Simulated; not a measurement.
# RbCu3: which structure is lowest, part 2 of 3

Aim: relax 2 candidate structures of RbCu3 by the same steps and rank them by energy.

DFT PBE, scalar-relativistic, plane waves, PAW. Earlier steps stand in the parts before.

## (4) Changed: occupations.method tetrahedron, width left out

input.yaml reads:

```yaml
crystal:
  lattice:
    - [-2.092995909, 2.092995909, 4.5114478485]
    - [2.092995909, -2.092995909, 4.5114478485]
    - [2.092995909, 2.092995909, -4.5114478485]
  atoms:
    - { symbol: Rb, position: [0.0, 0.0, 0.0] }
    - { symbol: Cu, position: [0.5, 0.5, 0.0] }
    - { symbol: Cu, position: [0.25, 0.75, 0.5] }
    - { symbol: Cu, position: [0.75, 0.25, 0.5] }
basis:
  ecutwfc: 420
kpoints:
  mp_grid: { grid: [16, 16, 16] }
hamiltonian:
  xc: pbe
scf:
  occupations: { method: tetrahedron }
output:
  forces: true
  eigenvalues: true
  stress: true
```

Started as:

```sh
> dft run input.yaml --threads 1 --pin off --max-ram 2560MiB --backend cpu --events-out ev --progress --plain --runs-dir out
```

Output, cut to the lines that bear on the results:

```text
Warning: output.forces, output.stress, relax.cell or npt_langevin: where a Kohn–Sham band that disperses or a degenerate level is filled in part under the method tetrahedron, the forces or the stress that this run publishes need not agree with its energy (scf.occupations.method in the [...]
Warning: RAYON_NUM_THREADS=1 ignored (pool sized by the plan → 1); use --threads N
[...]
Pseudopotentials: kind: paw
Pseudopotential: Rb, paw, valence charge 9, recommended cutoff 420 eV (normal), Rb.paw
Pseudopotential: Cu, paw, valence charge 19, recommended cutoff 420 eV (normal), Cu.paw
[...]
Free energy (F): -23139.292623 eV
[...]
E sigma→0 (E₀):  -23139.292623 eV
Entropy (-TS):   0.000000 eV (0.000 meV/atom)
Fermi energy:    10.023515 eV
[...]
--- Forces (eV/Å), atoms counted from 1 ---
  atom   1  Rb    -0.00000000     0.00000000     0.00000000
  atom   2  Cu     0.00000000     0.00000000     0.00000000
  atom   3  Cu     0.00000000     0.00000000     0.00000000
  atom   4  Cu     0.00000000     0.00000000     0.00000000
[...]
--- Stress (GPa, compression-positive) ---
       -0.030246       0.000000       0.000000
        0.000000      -0.030246       0.000000
        0.000000       0.000000      -0.032377
  P = ⅓ Tr σ = -0.0310 GPa (-0.310 kbar)
--- Band table (eV; the first three rows and the last of 349) ---
[...]
```

Run time: 74 s. Hardware: 1 thread of Arm Neoverse V1, shared host; peak memory 0.91 GiB.

| run | ending | energy change | pressure (GPa) | gap (eV) | force (eV/Å) | cycles | time |
| --- | --- | --- | --- | --- | --- | --- | --- |
| step 3 | converged | 0 | 0.0 | 0.00 | 0.00 | - | 5.8 min |
| variant | converged | -0.1 meV/atom (σ→0) | 0.0 | 0.00 | 0.00 | 10 | 74 s |

Changing the smearing hardly moves the energy: -0.1 meV/atom.

## (5) Candidate B: Cu3Au (L1_2) type (Pm-3m, No. 221)

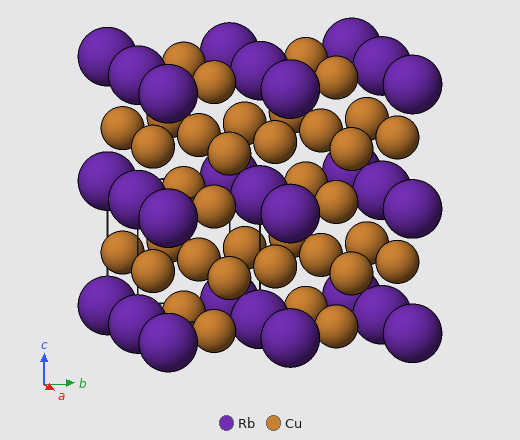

The start of candidate B, seen slightly off an axis (rubidium purple, copper orange); 2×2×2 cells, with atoms on the faces drawn twice.

```cif
data_structure
_symmetry_space_group_name_H-M 'P 1'
_symmetry_Int_Tables_number 1
_cell_length_a 4.2650
_cell_length_b 4.2650
_cell_length_c 4.2650
_cell_angle_alpha 90.000
_cell_angle_beta 90.000
_cell_angle_gamma 90.000
_cell_volume 77.58
loop_
_atom_site_label
_atom_site_type_symbol
_atom_site_fract_x
_atom_site_fract_y
_atom_site_fract_z
_atom_site_occupancy
Rb1 Rb 0.00000 0.00000 0.00000 1
Cu1 Cu 0.00000 0.50000 0.50000 1
Cu2 Cu 0.50000 0.00000 0.50000 1
Cu3 Cu 0.50000 0.50000 0.00000 1
```

## (6) Quick check of gap, pressure and forces (candidate B)

input.yaml reads:

```yaml
crystal:
  lattice:
    - [4.264970705, 0.0, 0.0]
    - [0.0, 4.264970705, 0.0]
    - [0.0, 0.0, 4.264970705]
  atoms:
    - { symbol: Rb, position: [0.0, 0.0, 0.0] }
    - { symbol: Cu, position: [0.0, 0.5, 0.5] }
    - { symbol: Cu, position: [0.5, 0.0, 0.5] }
    - { symbol: Cu, position: [0.5, 0.5, 0.0] }
basis:
  ecutwfc: 420
kpoints:
  mp_grid: { grid: [4, 4, 4] }
hamiltonian:
  xc: pbe
scf:
  occupations: { method: gaussian, width: 0.1 }
  lower_state_search: "off"
output:
  forces: true
  stress: true
  eigenvalues: true
```

Started as:

```sh
> dft run input.yaml --threads 1 --pin off --max-ram 2560MiB --backend cpu --events-out ev --progress --plain --runs-dir out
```

Output, cut to the lines that bear on the results:

```text
Warning: RAYON_NUM_THREADS=1 ignored (pool sized by the plan → 1); use --threads N
[...]
[... 4 set-up lines as earlier in the session ...]
[...]
Crystal: 4 atoms, lattice volume = 77.580 Å³
[...]
--- Forces (eV/Å), atoms counted from 1 ---
  atom   1  Rb    -0.00000000    -0.00000000    -0.00000000
  atom   2  Cu     0.00000000    -0.00000000     0.00000000
  atom   3  Cu    -0.00000000    -0.00000000     0.00000000
  atom   4  Cu     0.00000000     0.00000000    -0.00000000
[...]
--- Stress (GPa, compression-positive) ---
        1.773757      -0.000000       0.000000
        0.000000       1.773757       0.000000
        0.000000       0.000000       1.773757
  P = ⅓ Tr σ = 1.7738 GPa (17.738 kbar)
--- Band table (eV; the first three rows and the last of 10) ---
[...]
```

It took 2 s on 1 thread of Arm Neoverse V1, shared host; peak memory 0.32 GiB.

The probe gives pressure 1.8 GPa, largest force 0.00 eV/Å, gap on this mesh none (metal). By this gap the next run takes a mesh of 12×12×12.

## (7) Relaxing cell and atoms (candidate B)

Edit input.yaml of step 6 so:

```diff
@@ -13,3 +13,3 @@
 kpoints:
-  mp_grid: { grid: [4, 4, 4] }
+  mp_grid: { grid: [12, 12, 12] }
 hamiltonian:
@@ -18,3 +18,2 @@
   occupations: { method: gaussian, width: 0.1 }
-  lower_state_search: "off"
 output:
@@ -23 +22,6 @@
   eigenvalues: true
+relax:
+  adjacent_minimum: "off"
+  f_tol: 0.01
+  max_steps: 80
+  cell: { stress_tol: 0.05 }
```

Started as:

```sh
> dft run input.yaml --threads 1 --pin off --max-ram 2560MiB --backend cpu --events-out ev --progress --plain --runs-dir out
```

Output:

```text
Warning: RAYON_NUM_THREADS=1 ignored (pool sized by the plan → 1); use --threads N
[... 9 set-up lines as earlier in the session ...]
Crystal: 4 atoms, lattice volume = 77.580 Å³
Basis set: ecut = 420 eV, 1503 PW (Γ), exchange–correlation on 60×60×60 points (8 copies of the dense FFT grid, shifted against one another)
Bands: 40, of which v1, the nominal top of the filled ones, is band 33 counted from 1 (32 counted from 0)
Symmetry: 48 space group operations
Space group: Pm-3m (ITA 221), of the structure as read, at distance tolerance 4.3e-5 Å
k-points: 84 of 1728
[... 8 set-up lines as earlier in the session ...]
SCF iter   1: F=—  HF=-23139.029720 eV  |F-HF|=—  |Δ(HF+E_count)|=         —  Δρ=2.49e-3  dr2=3.97e-3  ethr=1.77e-3  ⟨swp⟩=6.3  Hψ=13761  notcnv=0  defer=9
preconditioner: auto → Kerker (q_TF=auto, 2.656 Å⁻¹)  [metal: Δε(μ)=0.020 eV  Ē_g=8.946 eV  σ=0.100 eV  W_gap=0.11  n_scr=26 (ndim 8)  ℏωp=27.3 eV  f_vac=0.000  D(μ)=2.52/eV (n_scr^D=18)]
SCF iter   2: F=—  HF=-23139.029482 eV  |F-HF|=—  |Δ(HF+E_count)|=   2.38e-4  Δρ=1.45e-3  dr2=1.59e-3  ethr=6.02e-6  ⟨swp⟩=2.1  Hψ=5847  notcnv=0  defer=9
SCF iter   3: F=—  HF=-23139.029188 eV  |F-HF|=—  |Δ(HF+E_count)|=   2.94e-4  Δρ=3.10e-4  dr2=1.38e-4  ethr=2.41e-6  ⟨swp⟩=2.0  Hψ=3581  notcnv=0  defer=9
SCF iter   4: F=—  HF=-23139.029205 eV  |F-HF|=—  |Δ(HF+E_count)|=   1.72e-5  Δρ=2.55e-4  dr2=7.57e-5  ethr=2.09e-7  ⟨swp⟩=2.4  Hψ=4588  notcnv=0  defer=9
SCF iter   5: F=—  HF=-23139.029229 eV  |F-HF|=—  |Δ(HF+E_count)|=   2.35e-5  Δρ=1.39e-4  dr2=1.30e-5  ethr=1.15e-7  ⟨swp⟩=2.0  Hψ=4557  notcnv=0  defer=9
SCF iter   6: F=—  HF=-23139.029228 eV  |F-HF|=—  |Δ(HF+E_count)|=   9.19e-7  Δρ=6.74e-5  dr2=4.41e-6  ethr=1.96e-8  ⟨swp⟩=2.0  Hψ=4623  notcnv=0  defer=9
SCF iter   7: F=—  HF=-23139.029227 eV  |F-HF|=—  |Δ(HF+E_count)|=   1.01e-6  Δρ=2.43e-5  dr2=2.17e-7  ethr=6.69e-9  ⟨swp⟩=2.0  Hψ=4625  notcnv=0  defer=9
SCF iter   8: F=-23139.029227 eV  HF=-23139.029227 eV  |F-HF|=1.91e-8  |Δ(HF+E_count)|=   4.72e-8  Δρ=5.14e-6  dr2=3.96e-8  ethr=1.52e-10  ⟨swp⟩=8.2  Hψ=14076  notcnv=0
SCF 1 converged in 8 iterations: F = -23139.029227 eV  dr2 = 3.96e-8
relax step   1: F+E_penalty+E_count = -23139.02922692 eV  Δ(F+E_penalty+E_count) = +0.000e0 eV  max|allowed force component| = 5.634e-29 eV/Å  Δτ_max = 0.0000 Å  P = +1.739 GPa  Ω = 77.580 Å³  (8 SCF iters, dr2 threshold 1.00e-7 eV, accepted)
Crystal: 4 atoms, lattice volume = 80.717 Å³
Basis set: ecut = 420 eV, 1575 PW (Γ), exchange–correlation on 60×60×60 points (8 copies of the dense FFT grid, shifted against one another)
[... 2 set-up lines as earlier in the session ...]
iter 1 solved again at ethr=1.07e-4 eV; its pass at ethr=3.10e-3 eV (dr2=7.08e-2 eV) is discarded
SCF iter   1: F=—  HF=-23139.061673 eV  |F-HF|=—  |Δ(HF+E_count)|=         —  Δρ=1.08e-2  dr2=7.13e-2  ethr=1.07e-4  ⟨swp⟩=1.1  Hψ=14859  notcnv=0
preconditioner: auto → Kerker (q_TF=auto, 2.638 Å⁻¹)  [metal: Δε(μ)=0.028 eV  Ē_g=8.891 eV  σ=0.100 eV  W_gap=0.16  n_scr=26 (ndim 8)  ℏωp=26.8 eV  f_vac=0.000  D(μ)=2.47/eV (n_scr^D=18)]
SCF iter   2: F=—  HF=-23139.050898 eV  |F-HF|=—  |Δ(HF+E_count)|=   1.08e-2  Δρ=1.82e-3  dr2=3.82e-3  ethr=1.07e-4  ⟨swp⟩=2.0  Hψ=4695  notcnv=0
SCF iter   3: F=—  HF=-23139.049296 eV  |F-HF|=—  |Δ(HF+E_count)|=   1.60e-3  Δρ=1.64e-3  dr2=2.91e-3  ethr=5.78e-6  ⟨swp⟩=2.0  Hψ=4618  notcnv=0
SCF iter   4: F=—  HF=-23139.048750 eV  |F-HF|=—  |Δ(HF+E_count)|=   5.46e-4  Δρ=4.24e-4  dr2=1.52e-4  ethr=4.41e-6  ⟨swp⟩=2.0  Hψ=4254  notcnv=0
SCF iter   5: F=—  HF=-23139.048834 eV  |F-HF|=—  |Δ(HF+E_count)|=   8.45e-5  Δρ=1.10e-4  dr2=1.92e-5  ethr=2.30e-7  ⟨swp⟩=2.0  Hψ=4760  notcnv=0
SCF iter   6: F=—  HF=-23139.048832 eV  |F-HF|=—  |Δ(HF+E_count)|=   1.78e-6  Δρ=3.22e-5  dr2=1.62e-6  ethr=2.91e-8  ⟨swp⟩=2.0  Hψ=4487  notcnv=0
SCF iter   7: F=-23139.048832 eV  HF=-23139.048832 eV  |F-HF|=5.82e-8  |Δ(HF+E_count)|=   2.97e-7  Δρ=1.38e-5  dr2=2.17e-7  ethr=6.06e-10  ⟨swp⟩=7.0  Hψ=14335  notcnv=0
SCF 2 converged in 7 iterations: F = -23139.048832 eV  dr2 = 2.17e-7
relax step   2: F+E_penalty+E_count = -23139.04883210 eV  Δ(F+E_penalty+E_count) = -1.961e-2 eV  max|allowed force component| = 1.228e-28 eV/Å  Δτ_max = 0.0000 Å  P = +0.403 GPa  Ω = 80.717 Å³  energy of the carried Pulay correction = -9.086e-4 eV  (7 SCF iters, dr2 threshold 4.00e-7 eV, accepted)
Crystal: 4 atoms, lattice volume = 81.714 Å³
iter 1 solved again at ethr=1.02e-5 eV; its pass at ethr=3.10e-3 eV (dr2=6.71e-3 eV) is discarded
SCF iter   1: F=—  HF=-23139.051082 eV  |F-HF|=—  |Δ(HF+E_count)|=         —  Δρ=3.30e-3  dr2=6.69e-3  ethr=1.02e-5  ⟨swp⟩=1.2  Hψ=14695  notcnv=0
preconditioner: auto → Kerker (q_TF=auto, 2.633 Å⁻¹)  [metal: Δε(μ)=0.038 eV  Ē_g=7.692 eV  σ=0.100 eV  W_gap=0.21  n_scr=26 (ndim 8)  ℏωp=26.0 eV  f_vac=0.000  D(μ)=2.42/eV (n_scr^D=18)]
SCF iter   2: F=—  HF=-23139.050083 eV  |F-HF|=—  |Δ(HF+E_count)|=   9.99e-4  Δρ=5.68e-4  dr2=3.86e-4  ethr=1.01e-5  ⟨swp⟩=2.0  Hψ=4413  notcnv=0
SCF iter   3: F=—  HF=-23139.049942 eV  |F-HF|=—  |Δ(HF+E_count)|=   1.41e-4  Δρ=4.90e-4  dr2=2.68e-4  ethr=5.85e-7  ⟨swp⟩=2.0  Hψ=4518  notcnv=0
SCF iter   4: F=—  HF=-23139.049892 eV  |F-HF|=—  |Δ(HF+E_count)|=   4.99e-5  Δρ=1.24e-4  dr2=1.56e-5  ethr=4.06e-7  ⟨swp⟩=2.0  Hψ=4193  notcnv=0
SCF iter   5: F=—  HF=-23139.049898 eV  |F-HF|=—  |Δ(HF+E_count)|=   5.26e-6  Δρ=2.75e-5  dr2=1.50e-6  ethr=2.37e-8  ⟨swp⟩=2.0  Hψ=4749  notcnv=0
SCF iter   6: F=-23139.049897 eV  HF=-23139.049897 eV  |F-HF|=7.39e-8  |Δ(HF+E_count)|=   2.25e-7  Δρ=1.11e-5  dr2=1.47e-7  ethr=6.06e-10  ⟨swp⟩=6.9  Hψ=14561  notcnv=0
SCF 3 converged in 6 iterations: F = -23139.049897 eV  dr2 = 1.47e-7
relax step   3: F+E_penalty+E_count = -23139.04989727 eV  Δ(F+E_penalty+E_count) = -1.065e-3 eV  max|allowed force component| = 1.735e-29 eV/Å  Δτ_max = 0.0000 Å  P = +0.034 GPa  Ω = 81.714 Å³  energy of the carried Pulay correction = -1.190e-3 eV  (6 SCF iters, dr2 threshold 4.00e-7 eV, accepted)
[... 1 set-up line as earlier in the session ...]
iter 1 solved again at ethr=5.38e-7 eV; its pass at ethr=3.10e-3 eV (dr2=3.55e-4 eV) is discarded
SCF iter   1: F=—  HF=-23139.047991 eV  |F-HF|=—  |Δ(HF+E_count)|=         —  Δρ=6.61e-4  dr2=8.56e-6  ethr=5.38e-7  ⟨swp⟩=3.0  Hψ=21902  notcnv=0
preconditioner: auto → Kerker (q_TF=auto, 2.633 Å⁻¹)  [metal: Δε(μ)=0.010 eV  Ē_g=7.667 eV  σ=0.100 eV  W_gap=0.06  n_scr=26 (ndim 8)  ℏωp=26.0 eV  f_vac=0.000  D(μ)=2.41/eV (n_scr^D=18)]
SCF iter   2: F=—  HF=-23139.050176 eV  |F-HF|=—  |Δ(HF+E_count)|=   2.18e-3  Δρ=3.36e-4  dr2=2.52e-6  ethr=1.30e-8  ⟨swp⟩=2.0  Hψ=4809  notcnv=0
SCF iter   3: F=—  HF=-23139.050892 eV  |F-HF|=—  |Δ(HF+E_count)|=   7.17e-4  Δρ=1.44e-5  dr2=5.70e-8  ethr=3.81e-9  ⟨swp⟩=2.0  Hψ=4851  notcnv=0
SCF iter   4: F=—  HF=-23139.050893 eV  |F-HF|=—  |Δ(HF+E_count)|=   5.21e-7  Δρ=4.06e-6  dr2=2.73e-8  ethr=8.63e-11  ⟨swp⟩=2.4  Hψ=5623  notcnv=0
SCF iter   5: F=—  HF=-23139.050893 eV  |F-HF|=—  |Δ(HF+E_count)|=   3.22e-9  Δρ=2.07e-6  dr2=6.73e-9  ethr=4.14e-11  ⟨swp⟩=2.0  Hψ=4432  notcnv=0
SCF iter   6: F=—  HF=-23139.050893 eV  |F-HF|=—  |Δ(HF+E_count)|=  5.28e-10  Δρ=1.11e-6  dr2=1.28e-9  ethr=1.02e-11  ⟨swp⟩=2.1  Hψ=4643  notcnv=0
SCF iter   7: F=—  HF=-23139.050893 eV  |F-HF|=—  |Δ(HF+E_count)|=  2.18e-10  Δρ=2.24e-7  dr2=6.13e-11  ethr=1.93e-12  ⟨swp⟩=2.0  Hψ=5042  notcnv=0
SCF iter   8: F=-23139.050893 eV  HF=-23139.050893 eV  |F-HF|=0.00e0  |Δ(HF+E_count)|=  1.46e-11  Δρ=6.91e-8  dr2=4.20e-12  ethr=1.00e-12  ⟨swp⟩=4.8  Hψ=11525  notcnv=0
SCF 4 converged in 8 iterations: F = -23139.050893 eV  dr2 = 4.20e-12
relax step   4: F+E_penalty+E_count = -23139.05089273 eV  Δ(F+E_penalty+E_count) = -9.955e-4 eV  max|allowed force component| = 9.072e-30 eV/Å  Δτ_max = 0.0000 Å  P = +0.020 GPa  Ω = 81.714 Å³  stress off target by 1.99e-2 GPa  SCF on the basis re-selected at this cell (its energy is not comparable with the rows above)  (8 SCF iters)
basis re-selected at this cell: Δ(F+E_penalty+E_count) = -9.955e-4 eV, ΔP = -0.014 GPa vs the last step (what re-selecting the basis moved, of the pressure what is left beyond the Pulay correction that the steps carried, after the strain that the cell walked since its last selection, with what the two solves' SCF thresholds leave and, on support functions, any second-order correction that the steps lacked; it is no measure of the basis error at this ecutwfc). This SCF's stress stands 1.99e-2 GPa from its target on what of the cell is left free (relax.cell.stress_tol is 5.00e-2 GPa) and its largest allowed force component is 9.07e-30 eV/Å (relax.f_tol is 1.00e-2 eV/Å): within both
SCF converged after 8 iterations
Free energy (F): -23139.050893 eV
Harris-Foulkes:  -23139.050893 eV  (|F-HF|=0.00e0)
Internal energy: -23139.038860 eV  (E = F + TS)
E sigma→0 (E₀):  -23139.044876 eV
Entropy (-TS):   -0.012033 eV (-3.008 meV/atom)
Fermi energy:    9.591856 eV
--- Per-component energies (eV) ---
  E_band       = -1490.165114
  E_kinetic    = 1093.340636
  E_local      = -15984.773205  (includes V_loc(G=0)·N_el)
  E_nonlocal   = 1367.591423
  E_hartree    = 6971.658389
  E_xc         = -392.640458
  E_vxc        = -474.561215  (∫ρ·V_xc dr)
  E_paw        = -7629.560455  (= ΣΔE_a)
  E_vpaw       = -1435.080753  (= ΣTr[D̂ρ^β])
  E_aug_tail   = 0.000967  (compensation charges beyond the density's cutoff)
  E_ewald      = -8564.656157
  E_smearing   = -0.012033  (= −TS)
  E_closure    = 0.000000  (closes the sum)
  Σ components = -23139.050893   (vs F -23139.050893, Δ=0.00e0)
--- Forces (eV/Å), atoms counted from 1 ---
  atom   1  Rb    -0.00000000     0.00000000    -0.00000000
  atom   2  Cu     0.00000000     0.00000000     0.00000000
  atom   3  Cu     0.00000000    -0.00000000     0.00000000
  atom   4  Cu     0.00000000     0.00000000     0.00000000
  max |Σ_I F_I| component: 3.10e-29 eV/Å
--- Stress (GPa, compression-positive) ---
        0.019920       0.000000      -0.000000
        0.000000       0.019920       0.000000
       -0.000000       0.000000       0.019920
  P = ⅓ Tr σ = 0.0199 GPa (0.199 kbar)
--- Band table (eV; the first three rows and the last of 84) ---
  k-point 0: bands = ["-102.5096", "-102.5088", "-102.5088", "-59.9251", "-59.9251", "-59.9251", "-59.9241", "-59.9241", "-59.9241", "-59.8580", "-59.8580", "-59.8580", "-17.1902", "-1.4262", "-1.4262", "-1.4262", "3.9340", "6.4701", "6.4701", "6.7054", "6.7179", "6.7179", "6.7179", "7.3353", "7.3353", "7.3353", "7.6616", "7.6616", "7.7192", "7.8739", "7.8739", "7.8739", "11.4322", "11.4322", "12.2186", "12.2186", "12.2186", "17.1975", "17.1975", "17.1975"]
  k-point 1: bands = ["-102.5096", "-102.5089", "-102.5089", "-59.9251", "-59.9251", "-59.9251", "-59.9241", "-59.9241", "-59.9241", "-59.8580", "-59.8580", "-59.8580", "-17.1891", "-1.4617", "-1.4253", "-1.4253", "4.0171", "6.4941", "6.4948", "6.7203", "6.7262", "6.7331", "6.7331", "7.3277", "7.3423", "7.3423", "7.6528", "7.6620", "7.7092", "7.8466", "7.8466", "7.8739", "10.8926", "11.4602", "12.2219", "12.2219", "12.6809", "16.6034", "16.6034", "16.9027"]
  k-point 2: bands = ["-102.5095", "-102.5089", "-102.5089", "-59.9250", "-59.9250", "-59.9250", "-59.9241", "-59.9241", "-59.9241", "-59.8580", "-59.8580", "-59.8580", "-17.1860", "-1.5555", "-1.4228", "-1.4228", "4.2553", "6.5555", "6.5658", "6.7498", "6.7640", "6.7781", "6.7781", "7.3058", "7.3616", "7.3616", "7.6275", "7.6596", "7.6827", "7.7699", "7.7699", "7.8739", "10.0523", "11.5466", "12.2188", "12.2188", "13.3424", "15.9091", "16.0746", "16.0746"]
  k-point 83: bands = ["-102.5091", "-102.5091", "-102.5091", "-59.9274", "-59.9274", "-59.9274", "-59.9216", "-59.9216", "-59.9216", "-59.8640", "-59.8553", "-59.8553", "-17.1466", "-1.6785", "-1.6785", "-1.6785", "6.2404", "6.2404", "6.2404", "6.8314", "7.1183", "7.1183", "7.1183", "7.4095", "7.4095", "7.4095", "7.4263", "7.4263", "7.7800", "7.7800", "7.7800", "9.1939", "9.7054", "9.7054", "9.7054", "11.8266", "11.8266", "11.8266", "18.0431", "18.7348"]
--- Relaxed structure (3 steps of the walk, 3 accepted, 1 SCFs on fresh bases) ---
  F+E_penalty+E_count = -23139.05089273 eV   max|allowed force component| = 9.072e-30 eV/Å   (the final SCF, on the basis selected at the relaxed cell)
  cell:  # Å, volume = 81.7138 Å³
    - [4.339421204810061, 2.5679065925163142e-33, -5.135813185032629e-34]
    - [2.5679065925163142e-33, 4.339421204810061, 0.0]
    - [-5.135813185032629e-34, 0.0, 4.339421204810061]
  atoms:
    - { symbol: Rb, position: [2.82230828371142e-36, 5.390444139026719e-47, -1.8815388561065116e-36] }
    - { symbol: Cu, position: [-1.5993080277011455e-35, 0.5, 0.5] }
    - { symbol: Cu, position: [0.5, 4.703847140056639e-36, 0.5] }
    - { symbol: Cu, position: [0.5, 0.5, -2.822308284296671e-36] }
```

Wall time 64 s (1 thread of Arm Neoverse V1, shared host); peak memory 0.47 GiB.

Relaxation path:

```csv
step,energy from step 1 (eV/cell),largest force component (eV/Å),pressure (GPa),volume (Å³)
1,0.0000,0.0000,1.74,77.58
2,-0.0196,0.0000,0.40,80.72
3,-0.0207,0.0000,0.03,81.71
4,-0.0217,0.0000,0.02,81.71
```

Step 1 is the start. Step 4 repeats the geometry before it on a plane-wave basis chosen anew for that cell, so its energy need not be comparable with the rows above.

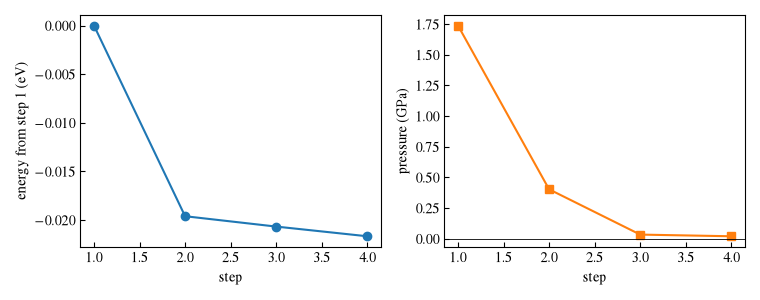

Energy and pressure along the relaxation.

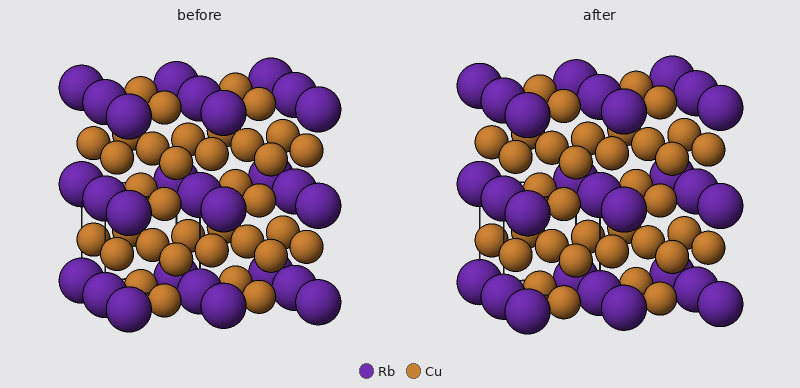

Before and after, at one scale. The change is too small to see at this scale.

|  | before | after | change |
| --- | --- | --- | --- |
| a (Å) | 4.265 | 4.339 | +1.7 % |
| b (Å) | 4.265 | 4.339 | +1.7 % |
| c (Å) | 4.265 | 4.339 | +1.7 % |
| volume (Å³/atom) | 19.39 | 20.43 | +5.3 % |
| shortest distance (Å) | 3.016 | 3.068 | +1.7 % |
| space group (0.01 Å) | Pm-3m | Pm-3m | same |

Forces and stress were held to the start's 48 operations: a distortion of lower symmetry was not tested.

(Part 2 of 3 ends here.)
